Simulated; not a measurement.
# LiTi12: nudged elastic band (part 1 of 2)

The run: nudged elastic band of LiTi12 (defect cell, 13 atoms in the cell). Method and program: DFT LDA, scalar-relativistic, plane waves, PAW, no spin polarisation.

The run did not end well. One setting was made poor on purpose. It belongs to a series of runs on one base structure; here: band between the two ends. Figures and captions count atoms from 1; the log counts them from 0 in places.

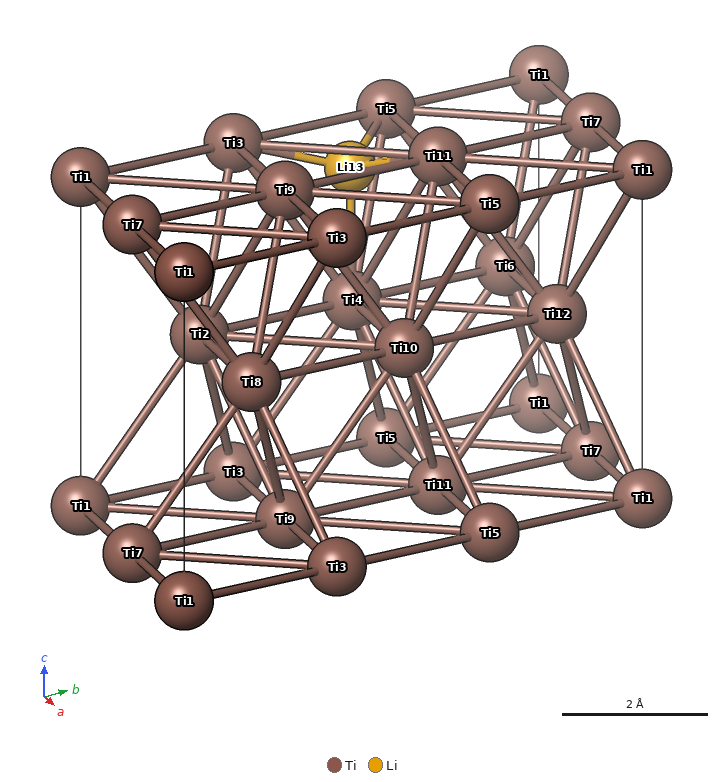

**Figure 1.** The input geometry (ball-and-stick view of the cell of the calculation, seen slightly off an axis; atoms are numbered from 1 in the order of the input). An atom can appear more than once, as a periodic image. Near neighbours in the periodic cell (some may lie outside the picture): Ti has 12 Ti at 2.90 to 2.95 Å; Ti has 1 Li at 1.73 to 1.78 Å and 12 Ti at 2.90 to 2.95 Å; Ti has 2 Li at 1.90 to 2.78 Å and 12 Ti at 2.90 to 2.95 Å; Li has 5 Ti at 1.73 to 2.78 Å.

## Input
```yaml
crystal:
  lattice:
    - [5.9, 0.0, 0.0]
    - [-4.425, 7.664325, 0.0]
    - [0.0, 0.0, 4.6846]
  atoms:
    - { symbol: Ti, position: [0.0, 0.0, 0.0] }
    - { symbol: Ti, position: [0.1666667, 0.2222222, 0.5] }
    - { symbol: Ti, position: [0.0, 0.3333333, 0.0] }
    - { symbol: Ti, position: [0.1666667, 0.5555556, 0.5] }
    - { symbol: Ti, position: [0.0, 0.6666667, 0.0] }
    - { symbol: Ti, position: [0.1666667, 0.8888889, 0.5] }
    - { symbol: Ti, position: [0.5, 0.0, 0.0] }
    - { symbol: Ti, position: [0.6666667, 0.2222222, 0.5] }
    - { symbol: Ti, position: [0.5, 0.3333333, 0.0] }
    - { symbol: Ti, position: [0.6666667, 0.5555556, 0.5] }
    - { symbol: Ti, position: [0.5, 0.6666667, 0.0] }
    - { symbol: Ti, position: [0.6666667, 0.8888889, 0.5] }
    - { symbol: Li, position: [0.1620806, 0.551415, 0.9063857] }
basis:
  ecutwfc: 420.0
kpoints:
  mp_grid: { grid: [3, 2, 4] }
hamiltonian:
  xc: lda
scf:
  occupations: { method: fermi_dirac, width: 0.15 }
  lower_state_search: "off"
  max_iter: 62
neb:
  images: 3
  f_tol: 0.05
  max_iterations: 50
  order_check: false
  final_atoms:
    - { symbol: Ti, position: [0.0, 0.0, 0.0] }
    - { symbol: Ti, position: [0.1666666628, 0.2222222171, 0.5] }
    - { symbol: Ti, position: [-5.8e-09, 0.3333333257, 0.0] }
    - { symbol: Ti, position: [0.1666666571, 0.5555555428, 0.5] }
    - { symbol: Ti, position: [-1.15e-08, 0.6666666513, 0.0] }
    - { symbol: Ti, position: [0.1666666513, 0.8888888684, 0.5] }
    - { symbol: Ti, position: [0.5, 0.0, 0.0] }
    - { symbol: Ti, position: [0.6666666628, 0.2222222171, 0.5] }
    - { symbol: Ti, position: [0.4999999942, 0.3333333257, 0.0] }
    - { symbol: Ti, position: [0.6666666571, 0.5555555428, 0.5] }
    - { symbol: Ti, position: [0.4999999885, 0.6666666513, 0.0] }
    - { symbol: Ti, position: [0.6666666513, 0.8888888684, 0.5] }
    - { symbol: Li, position: [0.1603536091, 0.5564155569, 1.1161545187] }
```

Hardware: 4 threads of Intel Xeon (Sapphire Rapids), 16 GiB of memory available, shared host.

Command:
```bash
dft run input.yaml --threads 4 --pin off --max-ram 10240MiB --backend cpu --events-out ev --progress --plain --runs-dir out
```

## Output
```
Warning: neb: disabling space-group detection — the band's intermediate images generally break the endpoint symmetry, so no spatial operation reduces the k-mesh or symmetrises the density, except that a semilocal band can use its path's symmetry ahead of convergence; time reversal is kept, so that k and −k are solved as one point where they differ and the mesh holds both, and exact exchange and, on two spinor components, a DFT+U term hold to it where the run has them: on two components no moment then forms, and a state that bears one, which a typed moment (crystal.atoms[].spin; refused beside efield: under a hybrid functional) reaches, can lie lower, under hf by electronvolts; crystal.symmetry.detect: false (a key that needs symmetry detection or time reversal refuses this as the deck is read) with time_reversal: false beside it drops time reversal too
band count auto-derived: 101 (N_el = 147.0; filled up to band 74; 89 by the electrons, moments and atoms)
Engine: dft, x86_64-unknown-linux-gnu
Pseudopotentials: kind: paw
Pseudopotential: Ti, paw, valence charge 12, recommended cutoff 420 eV (normal), Ti.paw
Pseudopotential: Li, paw, valence charge 3, recommended cutoff 420 eV (normal), Li.paw
Functional definition: SPW92
  exchange = slater_x
  correlation = pw_c
parallel-image band execution: 3 concurrent image workers
NEB image 0
Crystal: 13 atoms, lattice volume = 211.835 Å³
Basis set: ecut = 420 eV, 4161 PW (Γ)
Bands: 101, of which v1, the nominal top of the filled ones, is band 74 counted from 1 (73 counted from 0)
Symmetry: 1 space group operations
k-points: 14 of 24 (time reversal used)
Non-local potential: Ti, projectors of the file, l = 0: 3, l = 1: 2, l = 2: 3, l = 3: 1
Non-local potential: Li, projectors of the file, l = 0: 3, l = 1: 2, l = 2: 1
PAW form: soft (Blöchl's): semilocal exchange-correlation on the pseudo side does not see the compensation charge
PAW frozen core: Ti, regenerated for the run's functional, and the local potential with it (the file was generated under x = pbe(κ = 0.804, μ = 0.2195149727645171), c = pbe(β = 0.06672455060314922))
PAW one-centre angular grid: Ti, 590 points (default); XC on 64 Gauss nodes
PAW one-centre angular grid: Li, 110 points (default); XC on 64 Gauss nodes
Initial density: superposition of atomic densities (neutral atoms: chi_scale 0, normalization atom), corrected by the library's trained network
Initial wavefunctions: pseudopotential atomic-orbital guess
Functional: x = slater, c = lda
SCF iter   1: F=—  HF=-29598.660316 eV  |F-HF|=—  |Δ(HF+E_count)|=         —  Δρ=1.75e-2  dr2=2.04e0  ethr=1.77e-3  ⟨swp⟩=4.9  Hψ=5388  notcnv=0
preconditioner: auto → Kerker (q_TF=auto, 2.567 Å⁻¹)  [metal: Δε(μ)=0.020 eV  Ē_g=2.937 eV  σ=0.150 eV  W_gap=0.03  n_scr=64 (ndim 8)  ℏωp=17.9 eV  f_vac=0.000  D(μ)=17.81/eV (n_scr^D=208)]
SCF iter   2: F=—  HF=-29598.535015 eV  |F-HF|=—  |Δ(HF+E_count)|=   1.25e-1  Δρ=8.36e-3  dr2=4.61e-1  ethr=1.39e-3  ⟨swp⟩=1.6  Hψ=1653  notcnv=0
SCF iter   3: F=—  HF=-29598.497515 eV  |F-HF|=—  |Δ(HF+E_count)|=   3.75e-2  Δρ=1.35e-3  dr2=4.74e-3  ethr=3.13e-4  ⟨swp⟩=2.0  Hψ=1928  notcnv=0
SCF iter   4: F=—  HF=-29598.496757 eV  |F-HF|=—  |Δ(HF+E_count)|=   7.58e-4  Δρ=3.97e-4  dr2=3.87e-4  ethr=3.22e-6  ⟨swp⟩=2.0  Hψ=2354  notcnv=0
SCF iter   5: F=—  HF=-29598.496683 eV  |F-HF|=—  |Δ(HF+E_count)|=   7.44e-5  Δρ=7.71e-5  dr2=1.56e-5  ethr=2.64e-7  ⟨swp⟩=2.0  Hψ=1772  notcnv=0
SCF iter   6: F=—  HF=-29598.496681 eV  |F-HF|=—  |Δ(HF+E_count)|=   2.00e-6  Δρ=2.92e-5  dr2=2.26e-6  ethr=1.06e-8  ⟨swp⟩=2.0  Hψ=2452  notcnv=0
SCF iter   7: F=—  HF=-29598.496680 eV  |F-HF|=—  |Δ(HF+E_count)|=   4.83e-7  Δρ=8.07e-6  dr2=1.35e-7  ethr=1.54e-9  ⟨swp⟩=2.3  Hψ=2114  notcnv=0
SCF iter   8: F=-29598.496680 eV  HF=-29598.496680 eV  |F-HF|=5.72e-9  |Δ(HF+E_count)|=   3.99e-8  Δρ=1.82e-6  dr2=8.09e-9  ethr=6.80e-11  ⟨swp⟩=3.9  Hψ=3830  notcnv=0
SCF 1 converged in 8 iterations: F = -29598.496680 eV  dr2 = 8.09e-9
  greatest PAW one-centre occupation: 1.002 electrons in one spin orbital (limit 2), on the Li atom at site 12 (counted from 0), in its partial waves of l = 0
NSCF: frozen V_eff on 14 k-points
NEB image 4
SCF iter   1: F=—  HF=-29598.735116 eV  |F-HF|=—  |Δ(HF+E_count)|=         —  Δρ=1.72e-2  dr2=1.90e0  ethr=1.77e-3  ⟨swp⟩=4.9  Hψ=5398  notcnv=0
preconditioner: auto → Kerker (q_TF=auto, 2.567 Å⁻¹)  [metal: Δε(μ)=0.013 eV  Ē_g=2.940 eV  σ=0.150 eV  W_gap=0.02  n_scr=64 (ndim 8)  ℏωp=17.9 eV  f_vac=0.000  D(μ)=17.77/eV (n_scr^D=208)]
SCF iter   2: F=—  HF=-29598.611136 eV  |F-HF|=—  |Δ(HF+E_count)|=   1.24e-1  Δρ=8.30e-3  dr2=4.35e-1  ethr=1.29e-3  ⟨swp⟩=2.0  Hψ=1661  notcnv=0
SCF iter   3: F=—  HF=-29598.573303 eV  |F-HF|=—  |Δ(HF+E_count)|=   3.78e-2  Δρ=1.34e-3  dr2=4.91e-3  ethr=2.96e-4  ⟨swp⟩=2.0  Hψ=2244  notcnv=0
SCF iter   4: F=—  HF=-29598.572475 eV  |F-HF|=—  |Δ(HF+E_count)|=   8.27e-4  Δρ=3.71e-4  dr2=3.52e-4  ethr=3.34e-6  ⟨swp⟩=2.1  Hψ=2342  notcnv=0
SCF iter   5: F=—  HF=-29598.572415 eV  |F-HF|=—  |Δ(HF+E_count)|=   6.04e-5  Δρ=7.50e-5  dr2=1.42e-5  ethr=2.40e-7  ⟨swp⟩=2.1  Hψ=1857  notcnv=0
SCF iter   6: F=—  HF=-29598.572413 eV  |F-HF|=—  |Δ(HF+E_count)|=   1.59e-6  Δρ=2.80e-5  dr2=2.16e-6  ethr=9.69e-9  ⟨swp⟩=2.0  Hψ=2394  notcnv=0
SCF iter   7: F=—  HF=-29598.572413 eV  |F-HF|=—  |Δ(HF+E_count)|=   4.74e-7  Δρ=7.48e-6  dr2=1.25e-7  ethr=1.47e-9  ⟨swp⟩=2.0  Hψ=1824  notcnv=0
SCF iter   8: F=-29598.572413 eV  HF=-29598.572413 eV  |F-HF|=4.77e-9  |Δ(HF+E_count)|=   3.31e-8  Δρ=1.67e-6  dr2=6.78e-9  ethr=6.80e-11  ⟨swp⟩=3.9  Hψ=3804  notcnv=0
SCF 2 converged in 8 iterations: F = -29598.572413 eV  dr2 = 6.78e-9
NSCF: frozen V_eff on 14 k-points
WARN: NEB end point (image 0): max|allowed force component| = 4.815e0 eV/Å (the criterion of neb.relax_end_points is 1.000e-2). That is over neb.f_tol: it is no minimum, so the barrier can be far off. Relax it first
WARN: NEB end point (image 4): max|allowed force component| = 4.875e0 eV/Å (the criterion of neb.relax_end_points is 1.000e-2). That is over neb.f_tol: it is no minimum, so the barrier can be far off. Relax it first
NEB image 1
SCF iter   1: F=—  HF=-29598.482846 eV  |F-HF|=—  |Δ(HF+E_count)|=         —  Δρ=1.78e-2  dr2=2.18e0  ethr=1.77e-3  ⟨swp⟩=5.0  Hψ=5448  notcnv=0
preconditioner: auto → Kerker (q_TF=auto, 2.567 Å⁻¹)  [metal: Δε(μ)=0.042 eV  Ē_g=2.938 eV  σ=0.150 eV  W_gap=0.07  n_scr=64 (ndim 8)  ℏωp=17.9 eV  f_vac=0.000  D(μ)=18.01/eV (n_scr^D=210)]
SCF iter   2: F=—  HF=-29598.364979 eV  |F-HF|=—  |Δ(HF+E_count)|=   1.18e-1  Δρ=8.55e-3  dr2=4.85e-1  ethr=1.48e-3  ⟨swp⟩=1.5  Hψ=1645  notcnv=0
SCF iter   3: F=—  HF=-29598.331410 eV  |F-HF|=—  |Δ(HF+E_count)|=   3.36e-2  Δρ=1.32e-3  dr2=4.58e-3  ethr=3.30e-4  ⟨swp⟩=1.4  Hψ=1420  notcnv=0
SCF iter   4: F=—  HF=-29598.330818 eV  |F-HF|=—  |Δ(HF+E_count)|=   5.91e-4  Δρ=3.96e-4  dr2=3.36e-4  ethr=3.11e-6  ⟨swp⟩=2.0  Hψ=2146  notcnv=0
SCF iter   5: F=—  HF=-29598.330764 eV  |F-HF|=—  |Δ(HF+E_count)|=   5.40e-5  Δρ=7.75e-5  dr2=1.69e-5  ethr=2.29e-7  ⟨swp⟩=2.0  Hψ=1875  notcnv=0
SCF iter   6: F=—  HF=-29598.330763 eV  |F-HF|=—  |Δ(HF+E_count)|=   1.54e-6  Δρ=2.74e-5  dr2=1.82e-6  ethr=1.15e-8  ⟨swp⟩=2.0  Hψ=2459  notcnv=0
[...]
NEB image 2
preconditioner: auto → Kerker (q_TF=auto, 2.567 Å⁻¹)  [metal: Δε(μ)=0.023 eV  Ē_g=2.937 eV  σ=0.150 eV  W_gap=0.04  n_scr=64 (ndim 8)  ℏωp=17.9 eV  f_vac=0.000  D(μ)=18.07/eV (n_scr^D=218)]
NEB image 3
preconditioner: auto → Kerker (q_TF=auto, 2.567 Å⁻¹)  [metal: Δε(μ)=0.034 eV  Ē_g=2.939 eV  σ=0.150 eV  W_gap=0.06  n_scr=64 (ndim 8)  ℏωp=17.9 eV  f_vac=0.000  D(μ)=17.93/eV (n_scr^D=210)]
NEB iter   1: max|band force component| = 5.190e0 eV/Å  barrier→ = 0.2098 eV  barrier← = 0.2856 eV  Δτ_max = 0.1685 Å  (40 SCF iters)
NEB image 1
Initial density: handed on by an earlier stage of this run
Initial wavefunctions: those handed on with the density
preconditioner: auto → Kerker (q_TF=auto, 2.567 Å⁻¹)  [metal: Δε(μ)=0.022 eV  Ē_g=2.954 eV  σ=0.150 eV  W_gap=0.04  n_scr=64 (ndim 8)  ℏωp=17.9 eV  f_vac=0.000  D(μ)=17.74/eV (n_scr^D=208)]
NEB image 2
preconditioner: auto → Kerker (q_TF=auto, 2.567 Å⁻¹)  [metal: Δε(μ)=0.011 eV  Ē_g=2.951 eV  σ=0.150 eV  W_gap=0.02  n_scr=64 (ndim 8)  ℏωp=17.9 eV  f_vac=0.000  D(μ)=18.24/eV (n_scr^D=218)]
NEB image 3
preconditioner: auto → Kerker (q_TF=auto, 2.567 Å⁻¹)  [metal: Δε(μ)=0.001 eV  Ē_g=2.961 eV  σ=0.150 eV  W_gap=0.00  n_scr=64 (ndim 8)  ℏωp=17.9 eV  f_vac=0.000  D(μ)=17.45/eV (n_scr^D=204)]
NEB iter   2: max|band force component| = 4.163e0 eV/Å  barrier→ = 0.0000 eV  barrier← = 0.0757 eV  Δτ_max = 0.1948 Å  (24 SCF iters)
[... from here on the SCF iterations and repeated set-up lines of each step are left out, up to the last step ...]
NEB image 1
NEB image 2
NEB image 3
NEB iter   3: max|band force component| = 1.992e0 eV/Å  barrier→ = 0.0000 eV  barrier← = 0.0757 eV  Δτ_max = 0.2000 Å  (22 SCF iters)
NEB image 1
NEB image 2
NEB image 3
NEB iter   4: max|band force component| = 1.575e0 eV/Å  barrier→ = 0.0000 eV  barrier← = 0.0757 eV  Δτ_max = 0.1975 Å  (24 SCF iters)
NEB image 1
NEB image 2
NEB image 3
NEB iter   5: max|band force component| = 1.293e0 eV/Å  barrier→ = 0.0000 eV  barrier← = 0.0757 eV  Δτ_max = 0.1961 Å  (24 SCF iters)
NEB image 1
NEB image 2
NEB image 3
NEB iter   6: max|band force component| = 6.058e-1 eV/Å  barrier→ = 0.0000 eV  barrier← = 0.0757 eV  Δτ_max = 0.1982 Å  (23 SCF iters)
NEB image 1
NEB image 2
NEB image 3
NEB iter   7: max|band force component| = 7.440e-1 eV/Å  barrier→ = 0.0000 eV  barrier← = 0.0757 eV  Δτ_max = 0.1969 Å  (24 SCF iters)
NEB image 1
NEB image 2
NEB image 3
NEB iter   8: max|band force component| = 5.259e-1 eV/Å  barrier→ = 0.0000 eV  barrier← = 0.0757 eV  Δτ_max = 0.1964 Å  (23 SCF iters)
NEB image 1
NEB image 2
NEB image 3
NEB iter   9: max|band force component| = 4.535e-1 eV/Å  barrier→ = -4.3112 eV  barrier← = -4.2355 eV  CI = image 2  Δτ_max = 0.1982 Å  (24 SCF iters)
NEB image 1
NEB image 2
NEB image 3
NEB iter  10: max|band force component| = 4.392e-1 eV/Å  barrier→ = -4.4129 eV  barrier← = -4.3372 eV  CI = image 2  Δτ_max = 0.2000 Å  (23 SCF iters)
NEB image 1
NEB image 2
NEB image 3
NEB iter  11: max|band force component| = 2.303e0 eV/Å  barrier→ = -4.4701 eV  barrier← = -4.3943 eV  CI = image 3  Δτ_max = 0.1003 Å  (22 SCF iters)
NEB image 1
NEB image 2
NEB image 3
NEB iter  12: max|band force component| = 6.315e-1 eV/Å  barrier→ = -4.4990 eV  barrier← = -4.4233 eV  CI = image 2  Δτ_max = 0.1984 Å  (21 SCF iters)
NEB image 1
NEB image 2
NEB image 3
NEB iter  13: max|band force component| = 2.006e0 eV/Å  barrier→ = -4.2304 eV  barrier← = -4.1546 eV  CI = image 3  Δτ_max = 0.1992 Å  (23 SCF iters)
NEB image 1
NEB image 2
NEB image 3
NEB iter  14: max|band force component| = 1.203e0 eV/Å  barrier→ = -4.0696 eV  barrier← = -3.9938 eV  CI = image 3  Δτ_max = 0.2000 Å  (24 SCF iters)
NEB image 1
NEB image 2
NEB image 3
NEB iter  15: max|band force component| = 1.632e0 eV/Å  barrier→ = -3.2368 eV  barrier← = -3.1611 eV  CI = image 3  Δτ_max = 0.2000 Å  (23 SCF iters)
NEB image 1
NEB image 2
NEB image 3
NEB iter  16: max|band force component| = 2.223e0 eV/Å  barrier→ = -1.7875 eV  barrier← = -1.7118 eV  CI = image 3  Δτ_max = 0.2000 Å  (24 SCF iters)
NEB image 1
NEB image 2
NEB image 3
NEB iter  17: max|band force component| = 2.623e0 eV/Å  barrier→ = -0.9764 eV  barrier← = -0.9006 eV  CI = image 3  Δτ_max = 0.2000 Å  (23 SCF iters)
NEB image 1
NEB image 2
NEB image 3
NEB iter  18: max|band force component| = 2.685e0 eV/Å  barrier→ = -0.2198 eV  barrier← = -0.1441 eV  CI = image 3  Δτ_max = 0.2000 Å  (23 SCF iters)
NEB image 1
NEB image 2
NEB image 3
NEB iter  19: max|band force component| = 2.410e0 eV/Å  barrier→ = 0.7917 eV  barrier← = 0.8674 eV  CI = image 3  Δτ_max = 0.2000 Å  (23 SCF iters)
NEB image 1
NEB image 2
NEB image 3
NEB iter  20: max|band force component| = 2.911e0 eV/Å  barrier→ = 1.9654 eV  barrier← = 2.0412 eV  CI = image 3  Δτ_max = 0.2000 Å  (23 SCF iters)
NEB image 1
NEB image 2
NEB image 3
NEB iter  21: max|band force component| = 3.605e0 eV/Å  barrier→ = 2.8694 eV  barrier← = 2.9451 eV  CI = image 3  Δτ_max = 0.2000 Å  (22 SCF iters)
NEB image 1
NEB image 2
NEB image 3
NEB iter  22: max|band force component| = 3.579e0 eV/Å  barrier→ = 3.2472 eV  barrier← = 3.3230 eV  CI = image 3  Δτ_max = 0.2000 Å  (21 SCF iters)
NEB image 1
NEB image 2
NEB image 3
NEB iter  23: max|band force component| = 3.689e0 eV/Å  barrier→ = 3.5055 eV  barrier← = 3.5812 eV  CI = image 3  Δτ_max = 0.1964 Å  (22 SCF iters)
NEB image 1
NEB image 2
NEB image 3
NEB iter  24: max|band force component| = 3.798e0 eV/Å  barrier→ = 3.6164 eV  barrier← = 3.6921 eV  CI = image 3  Δτ_max = 0.1921 Å  (22 SCF iters)
NEB image 1
NEB image 2
NEB image 3
NEB iter  25: max|band force component| = 3.594e0 eV/Å  barrier→ = 2.6784 eV  barrier← = 2.7541 eV  CI = image 3  Δτ_max = 0.1905 Å  (21 SCF iters)
NEB image 1
NEB image 2
NEB image 3
NEB iter  26: max|band force component| = 3.078e0 eV/Å  barrier→ = 1.7112 eV  barrier← = 1.7869 eV  CI = image 3  Δτ_max = 0.1906 Å  (21 SCF iters)
NEB image 1
NEB image 2
NEB image 3
NEB iter  27: max|band force component| = 2.489e0 eV/Å  barrier→ = 0.8176 eV  barrier← = 0.8934 eV  CI = image 3  Δτ_max = 0.1900 Å  (21 SCF iters)
NEB image 1
NEB image 2
NEB image 3
NEB iter  28: max|band force component| = 2.363e0 eV/Å  barrier→ = -0.0575 eV  barrier← = 0.0183 eV  CI = image 3  Δτ_max = 0.1909 Å  (20 SCF iters)
NEB image 1
NEB image 2
NEB image 3
NEB iter  29: max|band force component| = 2.442e0 eV/Å  barrier→ = -0.7906 eV  barrier← = -0.7149 eV  CI = image 3  Δτ_max = 0.1961 Å  (21 SCF iters)
NEB image 1
NEB image 2
NEB image 3
NEB iter  30: max|band force component| = 2.031e0 eV/Å  barrier→ = -1.3184 eV  barrier← = -1.2426 eV  CI = image 3  Δτ_max = 0.1975 Å  (22 SCF iters)
NEB image 1
NEB image 2
NEB image 3
NEB iter  31: max|band force component| = 1.424e0 eV/Å  barrier→ = -1.5628 eV  barrier← = -1.4871 eV  CI = image 3  Δτ_max = 0.1915 Å  (20 SCF iters)
NEB image 1
NEB image 2
NEB image 3
NEB iter  32: max|band force component| = 1.009e0 eV/Å  barrier→ = -2.0825 eV  barrier← = -2.0067 eV  CI = image 3  Δτ_max = 0.1961 Å  (21 SCF iters)
NEB image 1
NEB image 2
NEB image 3
NEB iter  33: max|band force component| = 8.781e-1 eV/Å  barrier→ = -2.5653 eV  barrier← = -2.4895 eV  CI = image 3  Δτ_max = 0.1980 Å  (21 SCF iters)
NEB image 1
NEB image 2
NEB image 3
NEB iter  34: max|band force component| = 7.823e-1 eV/Å  barrier→ = -3.0270 eV  barrier← = -2.9513 eV  CI = image 3  Δτ_max = 0.1950 Å  (21 SCF iters)
NEB image 1
NEB image 2
NEB image 3
NEB iter  35: max|band force component| = 9.399e-1 eV/Å  barrier→ = -3.3207 eV  barrier← = -3.2449 eV  CI = image 3  Δτ_max = 0.0990 Å  (21 SCF iters)
NEB image 1
NEB image 2
NEB image 3
NEB iter  36: max|band force component| = 9.537e-1 eV/Å  barrier→ = -3.5981 eV  barrier← = -3.5224 eV  CI = image 3  Δτ_max = 0.1935 Å  (20 SCF iters)
NEB image 1
NEB image 2
NEB image 3
NEB iter  37: max|band force component| = 6.295e-1 eV/Å  barrier→ = -4.0637 eV  barrier← = -3.9880 eV  CI = image 3  Δτ_max = 0.0983 Å  (21 SCF iters)
NEB image 1
NEB image 2
NEB image 3
NEB iter  38: max|band force component| = 4.880e-1 eV/Å  barrier→ = -4.2529 eV  barrier← = -4.1772 eV  CI = image 3  Δτ_max = 0.0985 Å  (20 SCF iters)
NEB image 1
NEB image 2
NEB image 3
NEB iter  39: max|band force component| = 4.611e-1 eV/Å  barrier→ = -4.3956 eV  barrier← = -4.3198 eV  CI = image 3  Δτ_max = 0.1003 Å  (19 SCF iters)
NEB image 1
NEB image 2
NEB image 3
NEB iter  40: max|band force component| = 4.490e-1 eV/Å  barrier→ = -4.5204 eV  barrier← = -4.4446 eV  CI = image 3  Δτ_max = 0.2000 Å  (20 SCF iters)
NEB image 1
NEB image 2
NEB image 3
NEB iter  41: max|band force component| = 4.965e-1 eV/Å  barrier→ = -4.6046 eV  barrier← = -4.5289 eV  CI = image 3  Δτ_max = 0.0536 Å  (21 SCF iters)
NEB image 1
NEB image 2
NEB image 3
NEB iter  42: max|band force component| = 3.493e-1 eV/Å  barrier→ = -4.6355 eV  barrier← = -4.5598 eV  CI = image 3  Δτ_max = 0.1010 Å  (18 SCF iters)
NEB image 1
NEB image 2
NEB image 3
NEB iter  43: max|band force component| = 3.475e-1 eV/Å  barrier→ = -4.6427 eV  barrier← = -4.5670 eV  CI = image 3  Δτ_max = 0.0462 Å  (20 SCF iters)
NEB image 1
NEB image 2
NEB image 3
NEB iter  44: max|band force component| = 2.986e-1 eV/Å  barrier→ = -4.6480 eV  barrier← = -4.5723 eV  CI = image 3  Δτ_max = 0.0505 Å  (18 SCF iters)
NEB image 1
NEB image 2
NEB image 3
```

The LDA path search behind this (13 atoms in its input) lasted 12 min of wall time on 4 threads of Intel Xeon Platinum 8488C (Sapphire Rapids). The machine was shared, so the time is rough. The program was a development build.
